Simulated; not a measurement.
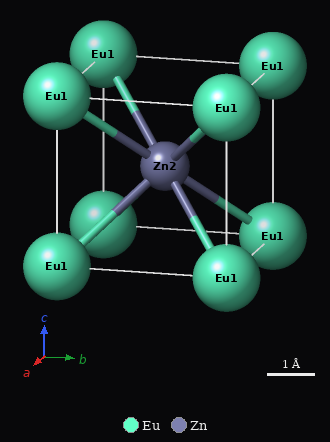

The structure as given in the input (ball-and-stick view of the cell of the calculation, seen slightly off an axis; atoms are numbered from 1 in the order of the input). An atom can appear more than once, as a periodic image.

Single-point calculation of EuZn

EuZn (Pm-3m, 2 atoms in the cell), computed with DFT PBE+U, scalar-relativistic, plane waves, PAW, Ueff = 4 eV on Eu f.

The run did not end well. It belongs to a series of runs on one base structure; here: flat spin spiral, q = 1 M. Figures and captions count atoms from 1; the log counts them from 0 in places.

The input:
```yaml
crystal:
  lattice:
    - [3.8079979286, 0.0, 0.0]
    - [0.0, 3.8079979286, 0.0]
    - [0.0, 0.0, 3.8079979286]
  atoms:
    - { symbol: Eu, position: [0.0, 0.0, 0.0], spin: 7.63, spin_axis: [1.0, 0.0, 0.0] }
    - { symbol: Zn, position: [0.5, 0.5, 0.5] }
basis:
  ecutwfc: 420
  ecutrho_ratio: 4
kpoints:
  mp_grid: { grid: [8, 8, 8] }
hamiltonian:
  xc: pbe
  hubbard: { sites: [{ species: Eu, l: f, u_eff: 4.0 }] }
scf:
  occupations: { method: gaussian, width: 0.05 }
  lower_state_search: "off"
output:
  forces: true
  stress: false
  eigenvalues: true
  populations: true
  hubbard: { sites: [{ species: Eu, l: f }] }
magnetization:
  noncollinear: true
  spin_orbit: false
  spin_spiral: { q: [0.5, 0.5, 0.0] }
```

Hardware: 4 threads of Intel Xeon @ 2.50GHz (Skylake/Cascade Lake), 12 GiB of memory available, shared host.

Launched with:
```bash
dft run input.yaml --threads 4 --pin off --max-ram 9216MiB --backend cpu --events-out ev --progress --plain --runs-dir out
```

The program's output:
```
Warning: magnetization.spin_spiral: disabling space-group detection — beside a Hubbard shell, its report or a lock it is not worked out which of the operations that keep the spiral keep those too, and one that does not would average them into another order's, and files of the run's orbitals state none, so no spatial operation reduces the k-mesh or symmetrises the density; of a planar spiral with no Hubbard correction or report and no files of its own orbitals, on a mesh that holds points beside their negatives, k and −k, whose spinors are each other's conjugates with the components exchanged, are solved as one point, and the moment along z is held at nought; crystal.symmetry.detect: false solves the whole mesh
Eu: projections on atomic orbitals take those of the free atom [Kr 4d10] 4f7 5s2 5p6 5d0 6s2, of charge +0.00 (hamiltonian.pseudopotentials.projection_atoms); the dataset's partial waves leave at most 1.0e-3 of an orbital's norm unspanned inside its sphere
Zn: projections on atomic orbitals take those of the free atom [Ar] 3d10 4s2, of charge +0.00 (hamiltonian.pseudopotentials.projection_atoms); the dataset's partial waves leave at most 6.8e-7 of an orbital's norm unspanned inside its sphere
band count auto-derived: 44, from the close of a first SCF at 38 (N_el = 29.0; filled up to band 29; 38 by the electrons, moments and atoms)
Engine: dft, x86_64-unknown-linux-gnu
Pseudopotentials: kind: paw
Pseudopotential: Eu, paw, valence charge 17, recommended cutoff 420 eV (normal), Eu.paw
Pseudopotential: Zn, paw, valence charge 12, recommended cutoff 420 eV (normal), Zn.paw
Functional definition: PBE
  parameter kappa = 0.804
  parameter beta = 0.06672455060314922
  exchange = pbe_x(kappa = kappa, mu = beta*pi^2/3)
  correlation = pbe_c(beta = beta)
Crystal: 2 atoms, lattice volume = 55.219 Å³
Basis set: ecut = 420 eV, 1045 PW (Γ), exchange–correlation on 54×54×54 points (8 copies of the dense FFT grid, shifted against one another)
Bands: 38, of which v1, the nominal top of the filled ones, is band 29 counted from 1 (28 counted from 0)
Symmetry: 1 space group operations
k-points: 512
Spin spiral: q = (0.5, 0.5, 0) of the reciprocal vectors; moments are told in the frame that turns with it, a site's in that at the site
Non-local potential: Eu, projectors of the file, l = 0: 3, l = 1: 2, l = 2: 2, l = 3: 3
Non-local potential: Zn, projectors of the file, l = 0: 2, l = 1: 2, l = 2: 3, l = 3: 1
PAW form: soft (Blöchl's): semilocal exchange-correlation on the pseudo side does not see the compensation charge
PAW one-centre angular grid: Eu, 590 points (default); XC on 64 Gauss nodes
PAW one-centre angular grid: Zn, 590 points (default); XC on 64 Gauss nodes
Initial density: superposition of atomic densities (chi_scale 0.1, normalization cell)
Starting moments: Σ|m| = 7.63 μB on 1 of 2 sites
Initial wavefunctions: pseudopotential atomic-orbital guess
Functional: x = pbe(κ = 0.804, μ = 0.2195149727645171), c = pbe(β = 0.06672455060314922)
SCF iter   1: F=—  HF=-12084.424156 eV  |F-HF|=—  |Δ(HF+E_count)|=         —  Δρ=4.44e-1  dr2=3.64e0  dr2_m=2.60e1  ethr=3.10e-3  |M|=6.96e0 ∫|m|=7.67e0 μB  |m|>n=0.0e0 m-floor=0.0e0 τ_xc=7.9e-2 mc-row=0.0e0  β_m=1.00  ⟨swp⟩=9.5  Hψ=129717  notcnv=0  defer=32
preconditioner: auto → Resta (q_TF=auto, 2.451 Å⁻¹)  ε∞=7.9  [insulator: Δε(μ)=0.063 eV  Ē_g=9.879 eV  σ=0.050 eV  W_gap=0.61  n_scr=18 (ndim 8)  ℏωp=26.0 eV  f_vac=0.000  D(μ)=1.03/eV (n_scr^D=6)  ε∞_Penn≈7.9]
spin=Noncollinear: Resta preconditioning applied to the charge; magnetization (m_x, m_y, m_z) channels mix plain (no charge-response kernel on spin).
SCF iter   2: F=—  HF=-12078.480636 eV  |F-HF|=—  |Δ(HF+E_count)|=    5.94e0  Δρ=6.60e-2  dr2=6.97e-1  dr2_m=9.94e-1  ethr=3.10e-3  |M|=6.81e0 ∫|m|=7.54e0 μB  |m|>n=2.2e-3 m-floor=2.3e-3 τ_xc=5.0e-1 mc-row=2.3e-3  β_m=0.30  ⟨swp⟩=5.9  Hψ=66183  notcnv=0  defer=1249
preconditioner: auto → Kerker (q_TF=auto, 2.451 Å⁻¹)  [metal: Δε(μ)=0.026 eV  Ē_g=10.147 eV  σ=0.050 eV  W_gap=0.28  n_scr=18 (ndim 8)  ℏωp=26.0 eV  f_vac=0.000  D(μ)=1.05/eV (n_scr^D=6)]
spin=Noncollinear: Kerker preconditioning applied to the charge; magnetization (m_x, m_y, m_z) channels mix plain (no charge-response kernel on spin).
SCF iter   3: F=—  HF=-12081.822598 eV  |F-HF|=—  |Δ(HF+E_count)|=    3.34e0  Δρ=4.43e-2  dr2=1.30e-1  dr2_m=3.42e-1  ethr=2.40e-3  |M|=6.73e0 ∫|m|=7.45e0 μB  |m|>n=1.1e-3 m-floor=1.1e-3 τ_xc=3.5e-1 mc-row=1.1e-3  β_m=0.30  ⟨swp⟩=4.5  Hψ=47514  notcnv=0  defer=1188
SCF iter   4: F=—  HF=-12083.872676 eV  |F-HF|=—  |Δ(HF+E_count)|=    2.05e0  Δρ=3.01e-2  dr2=9.85e-3  dr2_m=1.27e-1  ethr=4.47e-4  |M|=6.68e0 ∫|m|=7.38e0 μB  |m|>n=2.9e-4 m-floor=3.4e-4 τ_xc=2.4e-1 mc-row=3.4e-4  β_m=0.30  ⟨swp⟩=5.3  Hψ=62191  notcnv=0  defer=1191
SCF iter   5: F=—  HF=-12084.896322 eV  |F-HF|=—  |Δ(HF+E_count)|=    1.02e0  Δρ=2.24e-2  dr2=1.51e-2  dr2_m=7.83e-2  ethr=3.40e-5  |M|=6.70e0 ∫|m|=7.38e0 μB  |m|>n=0.0e0 m-floor=0.0e0 τ_xc=1.7e-1 mc-row=0.0e0  β_m=1.00  ⟨swp⟩=4.0  Hψ=49469  notcnv=0  defer=1191
SCF iter   6: F=—  HF=-12085.324099 eV  |F-HF|=—  |Δ(HF+E_count)|=   4.28e-1  Δρ=1.54e-2  dr2=2.14e-3  dr2_m=3.01e-2  ethr=3.40e-5  |M|=6.67e0 ∫|m|=7.36e0 μB  |m|>n=0.0e0 m-floor=0.0e0 τ_xc=1.0e-1 mc-row=0.0e0  β_m=0.30  ⟨swp⟩=4.0  Hψ=51207  notcnv=0  defer=1205
SCF iter   7: F=—  HF=-12085.632442 eV  |F-HF|=—  |Δ(HF+E_count)|=   3.08e-1  Δρ=9.81e-3  dr2=1.69e-2  dr2_m=1.96e-2  ethr=7.37e-6  |M|=6.65e0 ∫|m|=7.33e0 μB  |m|>n=0.0e0 m-floor=0.0e0 τ_xc=6.6e-2 mc-row=0.0e0  β_m=0.30  ⟨swp⟩=3.5  Hψ=49701  notcnv=0  defer=1204
SCF iter   8: F=—  HF=-12085.760400 eV  |F-HF|=—  |Δ(HF+E_count)|=   1.28e-1  Δρ=7.61e-3  dr2=6.34e-5  dr2_m=8.20e-3  ethr=7.37e-6  |M|=6.67e0 ∫|m|=7.34e0 μB  |m|>n=0.0e0 m-floor=0.0e0 τ_xc=4.9e-2 mc-row=0.0e0  β_m=1.00  ⟨swp⟩=3.3  Hψ=56425  notcnv=0  defer=1201
SCF iter   9: F=—  HF=-12085.827073 eV  |F-HF|=—  |Δ(HF+E_count)|=   6.67e-2  Δρ=5.56e-3  dr2=5.11e-4  dr2_m=3.96e-3  ethr=2.19e-7  |M|=6.67e0 ∫|m|=7.34e0 μB  |m|>n=0.0e0 m-floor=0.0e0 τ_xc=2.1e-2 mc-row=0.0e0  β_m=0.30  ⟨swp⟩=4.1  Hψ=58777  notcnv=0  defer=1200
SCF iter  10: F=—  HF=-12085.854618 eV  |F-HF|=—  |Δ(HF+E_count)|=   2.75e-2  Δρ=3.87e-3  dr2=2.07e-5  dr2_m=1.99e-3  ethr=2.19e-7  |M|=6.67e0 ∫|m|=7.33e0 μB  |m|>n=0.0e0 m-floor=0.0e0 τ_xc=1.5e-2 mc-row=0.0e0  β_m=0.30  ⟨swp⟩=3.0  Hψ=50330  notcnv=0  defer=1200
Mixer restart at iter 10: flushing history
spin-set hold released at iteration 10 (site moments contracting): the magnetisation degrees of freedom join the quasi-Newton model from the next iteration; the mixer history was flushed
SCF iter  11: F=—  HF=-12085.868681 eV  |F-HF|=—  |Δ(HF+E_count)|=   1.41e-2  Δρ=2.77e-3  dr2=2.32e-5  dr2_m=1.06e-3  ethr=7.15e-8  |M|=6.67e0 ∫|m|=7.33e0 μB  |m|>n=0.0e0 m-floor=0.0e0 τ_xc=1.0e-2 mc-row=0.0e0  β_m=0.65  ⟨swp⟩=3.1  Hψ=47924  notcnv=0  defer=1199
SCF iter  12: F=—  HF=-12085.883054 eV  |F-HF|=—  |Δ(HF+E_count)|=   1.44e-2  Δρ=8.41e-4  dr2=1.22e-4  dr2_m=9.45e-5  ethr=7.15e-8  |M|=6.67e0 ∫|m|=7.32e0 μB  |m|>n=0.0e0 m-floor=0.0e0 τ_xc=3.3e-3 mc-row=0.0e0  β_m=0.66  ⟨swp⟩=4.1  Hψ=64863  notcnv=0  defer=1199
SCF iter  13: F=—  HF=-12085.883030 eV  |F-HF|=—  |Δ(HF+E_count)|=   2.35e-5  Δρ=1.57e-4  dr2=5.12e-6  dr2_m=5.27e-6  ethr=7.15e-8  |M|=6.67e0 ∫|m|=7.32e0 μB  |m|>n=0.0e0 m-floor=0.0e0 τ_xc=3.2e-3 mc-row=0.0e0  β_m=0.69  ⟨swp⟩=3.0  Hψ=37401  notcnv=0  defer=1199
SCF iter  14: F=—  HF=-12085.883039 eV  |F-HF|=—  |Δ(HF+E_count)|=   8.56e-6  Δρ=9.55e-5  dr2=1.40e-6  dr2_m=1.50e-6  ethr=1.77e-8  |M|=6.67e0 ∫|m|=7.32e0 μB  |m|>n=0.0e0 m-floor=0.0e0 τ_xc=3.2e-3 mc-row=0.0e0  β_m=0.82  ⟨swp⟩=3.0  Hψ=38626  notcnv=0  defer=1199
SCF iter  15: F=—  HF=-12085.883041 eV  |F-HF|=—  |Δ(HF+E_count)|=   2.15e-6  Δρ=2.66e-5  dr2=2.36e-7  dr2_m=1.14e-7  ethr=4.83e-9  |M|=6.67e0 ∫|m|=7.32e0 μB  |m|>n=0.0e0 m-floor=0.0e0 τ_xc=3.1e-3 mc-row=0.0e0  β_m=0.77  ⟨swp⟩=3.7  Hψ=47787  notcnv=0  defer=1199
SCF iter  16: F=-12085.883041 eV  HF=-12085.883041 eV  |F-HF|=3.58e-8  |Δ(HF+E_count)|=   2.28e-7  Δρ=1.17e-5  dr2=7.55e-8  dr2_m=1.76e-8  ethr=3.45e-10  |M|=6.67e0 ∫|m|=7.32e0 μB  |m|>n=0.0e0 m-floor=0.0e0 τ_xc=3.1e-3 mc-row=0.0e0  ⟨swp⟩=25.4  Hψ=187150  notcnv=0
```

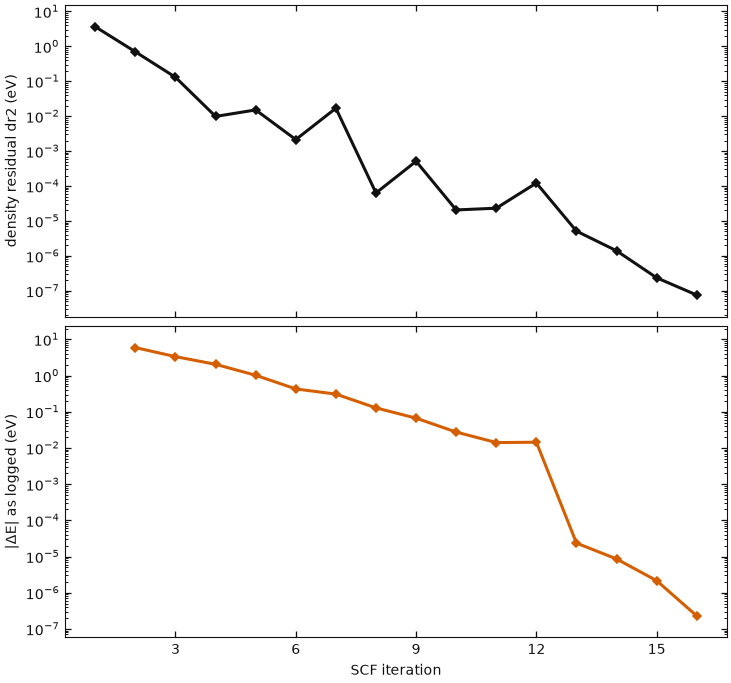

Convergence of the self-consistent field: density residual dr2 and size of the energy change against the SCF iteration. The residual falls unevenly and jumps up by a factor of two or more 3 times on the way down. The field converged; the run failed or was cut off later.

```
SCF 1, on 38 bands, converged in 16 iterations: F = -12085.883041 eV; the run's SCF on all bands comes behind
  greatest PAW one-centre occupation: 0.988 electrons in one spin orbital (limit 2), on the Eu atom at site 0 (counted from 0), in its partial waves of l = 0
The result of the SCF on 38 bands, without a stress, told ahead of the SCF on all bands, whose result is the run's:
SCF converged after 16 iterations
Magnetization: |M| = 6.6672 μB,  M = (+6.6672, -0.0000, +0.0000) μB
Absolute magnetization: 7.3196 μB (∫|m|, with the PAW one-centre terms)
  site 0: m = (+6.9665, -0.0000, +0.0000) μB, |m| = 6.9665 μB  (R = 1.36 Å)
  site 1: m = (-0.0000, -0.0000, +0.0000) μB, |m| = 0.0000 μB  (R = 1.36 Å)
Free energy (F): -12085.883041 eV
Harris-Foulkes:  -12085.883041 eV  (|F-HF|=3.58e-8)
Internal energy: -12085.881845 eV  (E = F + TS)
E sigma→0 (E₀):  -12085.882443 eV
Entropy (-TS):   -0.001196 eV (-0.598 meV/atom)
Fermi energy:    9.688713 eV
--- Per-component energies (eV) ---
  E_band       = 2.169504
  E_kinetic    = 481.088931
  E_local      = -3687.169824  (includes V_loc(G=0)·N_el)
  E_nonlocal   = 1087.493466
  E_hartree    = 1502.285555
  E_xc         = -313.789135
  E_vxc        = -253.814987  (∫ρ·V_xc dr)
  E_hubbard    = 0.121949  (on-site DFT+U / exact-exchange correction)
  E_vhub       = -13.670376  (the Hubbard potential's part of the band-sum identity)
  E_paw        = -8214.458664  (= ΣΔE_a)
  E_vpaw       = -616.317651  (= ΣTr[D̂ρ^β])
  E_aug_tail   = -0.000328  (compensation charges beyond the density's cutoff)
  E_ewald      = -2941.453794
  E_smearing   = -0.001196  (= −TS)
  E_closure    = -0.000000  (closes the sum)
  Σ components = -12085.883041   (vs F -12085.883041, Δ=0.00e0)
--- Forces (eV/Å), atoms counted from 1 ---
  atom   1  Eu     0.00000001     0.00000000    -0.00000000
  atom   2  Zn    -0.00000000     0.00000000     0.00000000
  max |Σ_I F_I| component: 1.30e-8 eV/Å
--- Band table (eV; the first three rows and the last of 512) ---
  k-point 0: bands = ["-31.1236", "-27.9770", "-10.0107", "-9.9967", "-9.8221", "-7.6793", "-7.6541", "-7.3987", "2.7052", "2.7090", "2.7397", "2.7509", "2.7553", "2.7668", "2.7723", "2.7734", "2.7747", "2.7887", "4.9495", "5.0371", "8.1039", "8.1093", "8.1596", "8.2094", "8.2211", "8.2429", "8.2653", "9.2056", "9.9879", "10.3279", "10.3351", "11.5034", "12.3238", "12.4077", "13.0095", "13.5972", "14.6096", "14.7344"]
  k-point 1: bands = ["-31.1214", "-27.9740", "-10.0044", "-9.9913", "-9.8706", "-7.6705", "-7.6472", "-7.4596", "2.7231", "2.7263", "2.7420", "2.7525", "2.7531", "2.7651", "2.7654", "2.7734", "2.7759", "2.7791", "5.0863", "5.1686", "8.1213", "8.1242", "8.1663", "8.1902", "8.2115", "8.2270", "8.2452", "9.4637", "10.2100", "10.2335", "10.3335", "11.5618", "11.6561", "12.2617", "12.6603", "13.2464", "13.5073", "15.6131"]
  k-point 2: bands = ["-31.1160", "-27.9668", "-9.9890", "-9.9856", "-9.9784", "-7.6490", "-7.6304", "-7.6024", "2.7285", "2.7408", "2.7485", "2.7550", "2.7551", "2.7627", "2.7743", "2.7756", "2.7773", "2.7796", "5.4618", "5.5295", "8.1485", "8.1498", "8.1651", "8.1817", "8.1885", "8.2044", "8.2190", "9.9039", "9.9459", "10.2751", "10.3151", "10.8699", "11.1047", "12.4379", "12.6878", "12.8880", "13.1980", "15.2850"]
  k-point 511: bands = ["-31.1217", "-27.9738", "-10.0017", "-9.9952", "-9.8710", "-7.6523", "-7.6405", "-7.4595", "2.6895", "2.7054", "2.7121", "2.7385", "2.7421", "2.7513", "2.7774", "2.7790", "2.7828", "2.8430", "4.1344", "6.0117", "8.1154", "8.1221", "8.1627", "8.1966", "8.2056", "8.2325", "8.2339", "9.2179", "9.9751", "10.5258", "10.5341", "11.7626", "11.9535", "12.6892", "13.2776", "13.4489", "13.6704", "14.8751"]
Bands: 44, of which v1, the nominal top of the filled ones, is band 29 counted from 1 (28 counted from 0)
Spin spiral: q = (0.5, 0.5, 0) of the reciprocal vectors; moments are told in the frame that turns with it, a site's in that at the site
Initial density: handed on by an earlier stage of this run
Starting moments: Σ|m| = 7.63 μB on 1 of 2 sites; this step starts from the density that it was given
```

What the run reported:

| quantity | value |
| --- | --- |
| outcome | stopped at the time limit |
| space group (tolerance 0.01 Å) | Pm-3m (221) |
| wall time | 4.1 min (CPU time 16 min) |
| peak memory | 3.3 GiB |

What went wrong:

The run was cut off by its time limit, so the output is incomplete.
